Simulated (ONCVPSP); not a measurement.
# Ga: generating and testing an ONCV potential

Task: generate the file, and judge it by its errors in other configurations, its logarithmic derivatives, its ghosts and its cutoff.

Method: ONCVPSP 4.0.1, LDA (Perdew-Wang 92), scalar-relativistic.

### Step 1. The design

The settings as typed:

```json
{
 "element": "gallium (Ga, Z = 31)",
 "type": "optimised norm-conserving Vanderbilt (ONCV)",
 "frozen core": "[Ne]",
 "valence charge": "21",
 "reference configuration": "3s2 3p6 3d10 4s2 4p1",
 "partial waves": "3s+4s: rc 1.05 bohr, ncon 4, nbas 7, qcut 15.2 1/bohr, 2 projectors; 3p+4p: rc 1.35 bohr, ncon 4, nbas 7, qcut 13 1/bohr, 2 projectors; 3d: rc 1.30 bohr, ncon 4, nbas 9, qcut 10 1/bohr, 2 projectors, debl 2.4 Ha",
 "local potential": "polynomial inside 1.00 bohr (lpopt 5, dvloc0 0 Ha)",
 "core correction": "Teter function, fcfact 3.75, rcfact 1.45"
}
```

The nodes and maxima of the atom's own shells, from an earlier all-electron run, set the scale for the radii.

All-electron outer shells of the reference configuration (LDA (PZ), scalar-relativistic, ld1.x):

```csv
shell,level (eV),outermost node (bohr),outermost maximum (bohr)
2s,-1260.06,0.07,0.18
2p,-1098.21,–,0.15
3s,-147.43,0.27,0.56
3p,-98.65,0.24,0.56
3d,-19.40,–,0.53
4s,-9.17,0.81,1.87
4p,-2.74,0.87,2.53
```

### Step 2. Generating the potential

Ga.dat

```
# ATOM AND REFERENCE CONFIGURATION
# atsym  z   nc   nv     iexc    psfile
  Ga 31.00    3    5  -001012      upf
#
#   n    l    f
    1    0    2.00
    2    0    2.00
    2    1    6.00
    3    0    2.00
    3    1    6.00
    3    2   10.00
    4    0    2.00
    4    1    1.00
#
# PSEUDOPOTENTIAL AND OPTIMIZATION
# lmax
    2
#
#   l,   rc,      ep,       ncon, nbas, qcut
    0    1.05    0.00    4    7   15.20
    1    1.35    0.00    4    7   13.00
    2    1.30    0.00    4    9   10.00
#
# LOCAL POTENTIAL
# lloc, lpopt,  rc(5),   dvloc0
    4    5    1.00    0.00
#
# VANDERBILT-KLEINMAN-BYLANDER PROJECTORs
# l, nproj, debl
    0    2    0.90
    1    2    1.80
    2    2    2.40
#
# MODEL CORE CHARGE
# icmod, fcfact, rcfact
    3    3.75    1.45
#
# LOG DERIVATIVE ANALYSIS
# epsh1, epsh2, depsh
   -7.00    5.00    0.04
#
# OUTPUT GRID
# rlmax, drl
    6.00    0.01
#
# TEST CONFIGURATIONS
# ncnf
    4
# nvcnf
#   n    l    f
    5
    3    0    2.00
    3    1    6.00
    3    2   10.00
    4    0    2.00
    4    1    0.00
#
    5
    3    0    2.00
    3    1    6.00
    3    2   10.00
    4    0    1.00
    4    1    0.00
#
    5
    3    0    2.00
    3    1    6.00
    3    2   10.00
    4    0    0.00
    4    1    0.00
#
    5
    3    0    2.00
    3    1    6.00
    3    2   10.00
    4    0    1.00
    4    1    1.00
#
```

Run with:

```console
$ oncvpsp.x < Ga.dat > Ga.out
```

The output, Ga.out (without the consistency checks and plot data):

```text
ONCVPSP  (Optimized Norm-Conservinng Vanderbilt PSeudopotential)
scalar-relativistic version 4.0.1

#   n    l    f        energy (Ha)
    1    0    2.00    -3.7523553E+02
    2    0    2.00    -4.6306341E+01
    2    1    6.00    -4.0358404E+01
    3    0    2.00    -5.4181433E+00
    3    1    6.00    -3.6256613E+00
    3    2   10.00    -7.1319787E-01
    4    0    2.00    -3.3700069E-01
    4    1    1.00    -1.0043957E-01

Reference configufation results
  iterations    30
  all-electron total energy (Ha)   -1.94112195D+03

Begin loop to  construct optimized pseudo wave functions
and semi-local pseudopoentials for all angular momenta

Calculating optimized projector #   1

 for l=   0

    Fraction of norm inside rc  0.931961
    Optimizing pswf for qcut=  15.18 a_B^-1,  ecut= 115.26 Ha
    Residual kinetic energy error=  6.44D-08 Ha

    Energy error per electron        Cutoff
         Ha          eV             Ha
         0.01000     0.27211       54.34
         0.00100     0.02721       70.25
         0.00010     0.00272       83.68
         0.00001     0.00027       94.56

Calculating optimized projector #   2

 for l=   0

    Fraction of norm inside rc  0.040564
    Optimizing pswf for qcut=  15.18 a_B^-1,  ecut= 115.26 Ha
    Residual kinetic energy error=  1.17D-08 Ha

    Energy error per electron        Cutoff
         Ha          eV             Ha
         0.01000     0.27211       38.33
         0.00100     0.02721       58.96
         0.00010     0.00272       75.12
         0.00001     0.00027       88.29

Calculating optimized projector #   1

 for l=   1

    Fraction of norm inside rc  0.975731
    Optimizing pswf for qcut=  12.99 a_B^-1,  ecut=  84.34 Ha
    Residual kinetic energy error=  1.05D-08 Ha

    Energy error per electron        Cutoff
         Ha          eV             Ha
         0.01000     0.27211       39.63
         0.00100     0.02721       49.29
         0.00010     0.00272       57.36
         0.00001     0.00027       64.24

Calculating optimized projector #   2

 for l=   1

    Fraction of norm inside rc  0.034447
    Optimizing pswf for qcut=  12.99 a_B^-1,  ecut=  84.34 Ha
    Residual kinetic energy error=  2.93D-10 Ha

    Energy error per electron        Cutoff
         Ha          eV             Ha
         0.01000     0.27211       25.92
         0.00100     0.02721       38.16
         0.00010     0.00272       48.96
         0.00001     0.00027       58.12

   Wellstate for l =  2  n =  5
     eigenvalue =   1.6868
     asymptotic potential =   2.1868
     half-point radius =  3.7342

Calculating optimized projector #   1

 for l=   2

    Fraction of norm inside rc  0.873219
    Optimizing pswf for qcut=   9.99 a_B^-1,  ecut=  49.92 Ha
    Residual kinetic energy error=  8.73D-04 Ha

    Energy error per electron        Cutoff
         Ha          eV             Ha
         0.01000     0.27211       42.48
         0.00100     0.02721       49.47
         0.00010     0.00272      168.65
         0.00001     0.00027      221.98

Calculating optimized projector #   2

 for l=   2

    Fraction of norm inside rc  0.060114
    Optimizing pswf for qcut=   9.99 a_B^-1,  ecut=  49.92 Ha
    Residual kinetic energy error=  8.65D-04 Ha

    Energy error per electron        Cutoff
         Ha          eV             Ha
         0.01000     0.27211       40.85
         0.00100     0.02721       49.36
         0.00010     0.00272      112.30
         0.00001     0.00027      221.79

Construct Vanderbilt / Kleinmman-Bylander projectors

B matrix Hermiticity error, ll=   0
   1   2    7.7450E-04

  Orthonormal projector coefficients  1.6980E+01 -3.4744E-01

B matrix Hermiticity error, ll=   1
   1   2    3.1410E-04

  Orthonormal projector coefficients -2.7654E+00 -2.7046E-01

B matrix Hermiticity error, ll=   2
   1   2   -2.6761E-04

  Orthonormal projector coefficients -9.9184E+00 -4.1324E+00

Model core correction analysis
  based on d2Exc/dn_idn_j

d2excae - all-electron derivatives

   -4.299344D-02   -4.053383D-02   -3.229169D-02   -2.620083D-03
   -1.042315D-03
   -4.053392D-02   -3.926315D-02   -3.167514D-02   -3.098806D-03
   -1.220891D-03
   -3.229191D-02   -3.167528D-02   -2.973360D-02   -6.328426D-03
   -2.738461D-03
   -2.620074D-03   -3.098745D-03   -6.327771D-03   -2.962254D-02
   -2.285251D-02
   -1.042325D-03   -1.220893D-03   -2.738262D-03   -2.284882D-02
   -2.722911D-02

d2excps - pseudofunction derivatives with no core correction

   -4.915945D-02   -4.569830D-02   -3.279168D-02   -3.226572D-03
   -1.310749D-03
   -4.569859D-02   -4.338853D-02   -3.282180D-02   -3.548280D-03
   -1.417228D-03
   -3.279190D-02   -3.282193D-02   -3.138142D-02   -6.171601D-03
   -2.679968D-03
   -3.226633D-03   -3.548247D-03   -6.170945D-03   -2.966600D-02
   -2.287091D-02
   -1.310782D-03   -1.417242D-03   -2.679768D-03   -2.286722D-02
   -2.723647D-02

rms 2nd derivative error    2.150801E-03

rmatch, rhocmatch    0.3394   75.0331

Teter function model core charge with specified parameters

d2excps - pseudofunction derivatives with core correction

   -4.244163D-02   -4.059799D-02   -3.136304D-02   -2.743934D-03
   -1.128672D-03
   -4.059804D-02   -3.925371D-02   -3.157074D-02   -3.187017D-03
   -1.271862D-03
   -3.136312D-02   -3.157079D-02   -3.089761D-02   -6.076623D-03
   -2.638653D-03
   -2.743926D-03   -3.186958D-03   -6.075967D-03   -2.963095D-02
   -2.285785D-02
   -1.128683D-03   -1.271865D-03   -2.638453D-03   -2.285416D-02
   -2.723129D-02

rms 2nd derivative error    3.809363E-04

Pseudoatom total energy -247.577087

Diagnostic tests using Vanderbilt-Kleinman-Bylander pseudopotentials
  1 or more projectors used as specified by nproj input data

   l    rcore       rmatch      e in        delta e   norm test  slope test

   0   1.0511546   1.0830699  -5.4181433  -0.0000093   1.0003221   1.0003068
   0   1.0511546   1.0830699  -0.3370007   0.0000122   1.0000626   1.0000596

   1   1.3513933   1.3924246  -3.6256613  -0.0000186   1.0002956   1.0002789
   1   1.3513933   1.3924246  -0.1004396   0.0000041   1.0000398   1.0000380

   2   1.3037487   1.3433333  -0.7131979  -0.0000077   1.0001734   1.0001891
   2   1.3037487   1.3433333   1.6868021   0.0000470   1.0002618   1.0002618

 Testing for bound ghosts
   n   l    E NL Schr. Eq   E Basis Diag.   E Cutoff

   1   0       -5.418153       -5.418148    171.83
   2   0       -0.336988       -0.111213    171.83

   2   1       -3.625680       -3.625679    123.06
   3   1       -0.100435        0.053967    123.06

   3   2       -0.713206       -0.712499    261.12

 Testing for highly-localized positive-energy ghosts
       l    <radius>/rc     E Basis Diag.   E Cutoff

Test configuration 0

   n   l     f        eae           eps        diff
   1   0  2.0000 -375.23552841
   2   0  2.0000  -46.30634082
   2   1  6.0000  -40.35840439
   3   0  2.0000   -5.41814329   -5.41815262   -9.34D-06
   3   1  6.0000   -3.62566127   -3.62567988   -1.86D-05
   3   2 10.0000   -0.71319787   -0.71320554   -7.67D-06
   4   0  2.0000   -0.33700069   -0.33698847    1.22D-05
   4   1  1.0000   -0.10043957   -0.10043545    4.12D-06

    Total energies and differences
      AE_ref= -1.94112195D+03  AE_tst= -1.94112195D+03  dif=  0.00D+00
      PS_ref= -2.47577087D+02  PS_tst= -2.47577087D+02  dif=  1.65D-12
      PSP excitation error= -1.65D-12

Test configuration 1

   n   l     f        eae           eps        diff
   1   0  2.0000 -375.54539847
   2   0  2.0000  -46.61323029
   2   1  6.0000  -40.66569455
   3   0  2.0000   -5.72570955   -5.72597618   -2.67D-04
   3   1  6.0000   -3.93332765   -3.93353502   -2.07D-04
   3   2 10.0000   -1.02004809   -1.02033199   -2.84D-04
   4   0  2.0000   -0.61200832   -0.61196427    4.40D-05

    Total energies and differences
      AE_ref= -1.94112195D+03  AE_tst= -1.94090577D+03  dif=  2.16D-01
      PS_ref= -2.47577087D+02  PS_tst= -2.47360888D+02  dif=  2.16D-01
      PSP excitation error= -1.76D-05

Test configuration 2

   n   l     f        eae           eps        diff
   1   0  2.0000 -375.99646883
   2   0  2.0000  -47.05440791
   2   1  6.0000  -41.10772807
   3   0  2.0000   -6.17060971   -6.17215149   -1.54D-03
   3   1  6.0000   -4.37812580   -4.37934144   -1.22D-03
   3   2 10.0000   -1.46049178   -1.46199131   -1.50D-03
   4   0  1.0000   -0.97284790   -0.97266734    1.81D-04

    Total energies and differences
      AE_ref= -1.94112195D+03  AE_tst= -1.94011573D+03  dif=  1.01D+00
      PS_ref= -2.47577087D+02  PS_tst= -2.46570878D+02  dif=  1.01D+00
      PSP excitation error=  6.37D-06

Test configuration 3

psatom: WARNING lschvkbb convergence error n,l,iter=   3   1   4
ea(ii),et,emin,emax -1.088989E-01 -1.197887E-01 -1.197887E-01 -1.197887E-01
run_config: WARNING for fully non-local PS atom, stg. 1
 WARNING no output for configuration 4

Test configuration 4

   n   l     f        eae           eps        diff
   1   0  2.0000 -375.61421304
   2   0  2.0000  -46.67899875
   2   1  6.0000  -40.73149765
   3   0  2.0000   -5.79419295   -5.79498076   -7.88D-04
   3   1  6.0000   -4.00167847   -4.00232297   -6.44D-04
   3   2 10.0000   -1.08638585   -1.08725984   -8.74D-04
   4   0  1.0000   -0.65223703   -0.65214189    9.51D-05
   4   1  1.0000   -0.37462741   -0.37458506    4.23D-05

    Total energies and differences
      AE_ref= -1.94112195D+03  AE_tst= -1.94063195D+03  dif=  4.90D-01
      PS_ref= -2.47577087D+02  PS_tst= -2.47087096D+02  dif=  4.90D-01
      PSP excitation error=  1.10D-06
```

Wall time 4 s (1 thread of Intel Xeon Platinum 8488C, shared host).

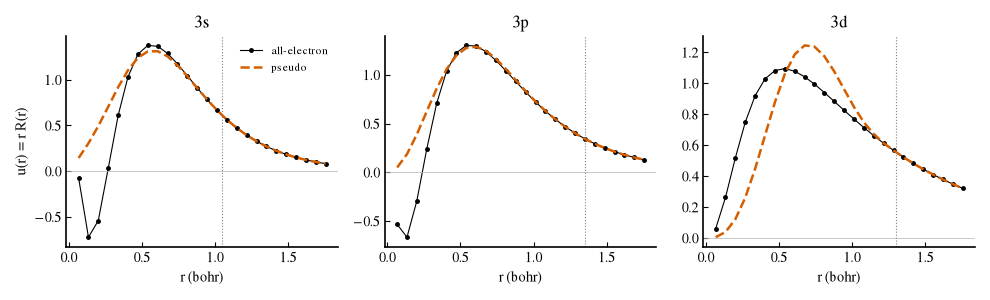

Bound waves of the atom and their pseudo partners (3s, 3p, 3d), with the matching radii dotted. The curves join 26 sampled radii, too few to resolve the innermost nodes.

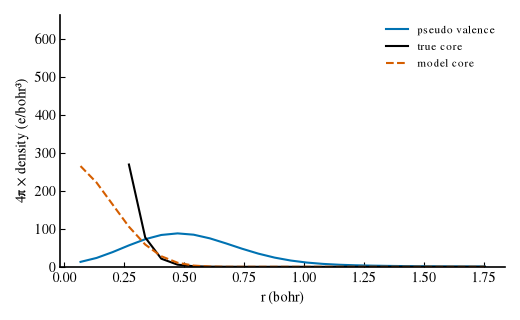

Valence density, true core and model core. The true core is left out near the nucleus, where the program caps it.

### Step 3. The configuration tests of the same run

1 test gave no usable energy difference (3s2 3p6 3d10 4s0 4p0).

Energies count from the reference configuration 3s2 3p6 3d10 4s2 4p1; the error is all-electron less pseudo.

```csv
valence configuration,charge,ΔE all-electron (eV),error AE − PS (meV)
3s2 3p6 3d10 4s2 4p0,+1,5.883,-0.5
3s2 3p6 3d10 4s1 4p0,+2,27.381,+0.2
3s2 3p6 3d10 4s1 4p1,+1,13.333,0.0
```

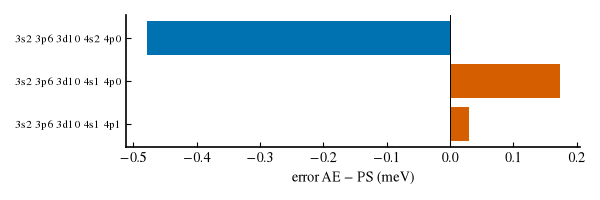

Error of the potential in each test configuration.

### Step 4. Logarithmic derivatives

Taken from the files of the generation run. The phase is arctan(r·R′/R) of the radial function R, unwrapped, with energies in Ha. A pole is an energy at which the radial function vanishes at the test radius. The pseudo phase is shifted by a multiple of π to meet the all-electron one at the reference energy. Levels narrower than the energy grid can be missing from the poles. The last column is the largest difference on the grid between −0.5 and +0.5 Ha.

| channel | radius (bohr) | reference (Ha) | poles AE | poles PS | window around the reference with phases within 0.05 rad (Ha) | largest difference near zero (rad) |
| --- | --- | --- | --- | --- | --- | --- |
| s | 1.06 | -0.34 | -4.30 | -4.30 | the whole range | 0.000 |
| p | 1.37 | -0.10 | -3.35 | -3.35 | the whole range | 0.000 |
| d | 1.32 | -0.71 | -0.13 | -0.13 | the whole range | 0.000 |

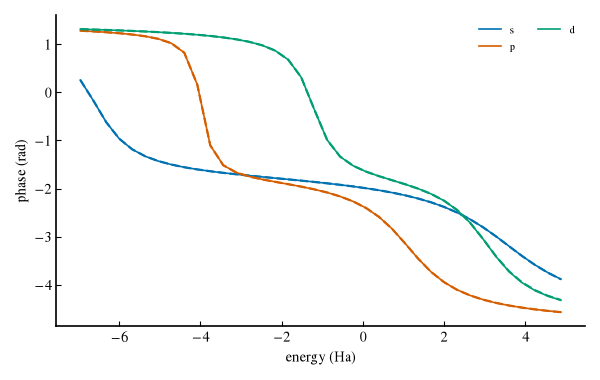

Phases by channel: all-electron solid, pseudo dashed.

### Step 5. Convergence and ghost test

From the same output: the cutoffs (Ha) at which the residual kinetic energy of the hardest occupied pseudo-wave falls to 1 and 0.1 mHa per electron are 70 Ha and 169 Ha.

The program's own ghost test: no bound ghost flagged; no localised positive-energy state flagged.

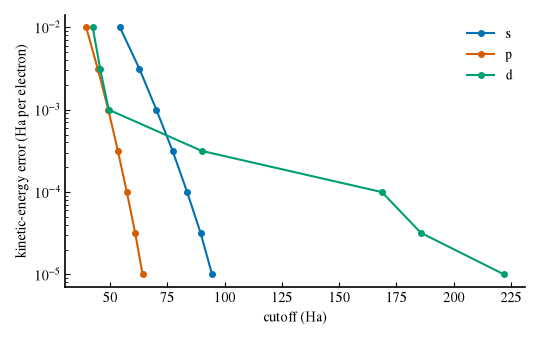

Convergence profile of the first projector's wave in each channel.

### Step 6. Outcome

| quantity | value |
| --- | --- |
| cutoffs for 1 and 0.1 mHa per electron, occupied waves | 70 Ha and 169 Ha |
| bound ghosts | none found |
| GHOST(+) flags | none at low energy |
| largest test error (AE − PS) | -0.5 meV, for 3s2 3p6 3d10 4s2 4p0 (1 test unsolved) |
| largest phase difference near zero energy, channels read | 0.000 rad |
| rms error of d²Exc/dn², without and with the model core | 2.15 and 0.38 mHa |

In words: The worst unpolarised test, 3s2 3p6 3d10 4s2 4p0, is off by 0.5 meV on 5.9 eV; by total energies transferability rates as very good where solved. Of the tests 1 gave no usable energy difference, which is a warning in itself. By its cutoff, 70 Ha for the looser tolerance, it is very hard. At the looser tolerance the 3s wave is the slowest; 4s needs 59 Ha. It is free of bound ghosts as far as tested. Near zero energy the phases of the channels with partial waves agree within 0.001 rad. These are tests on the free atom; a crystal test is still owed.
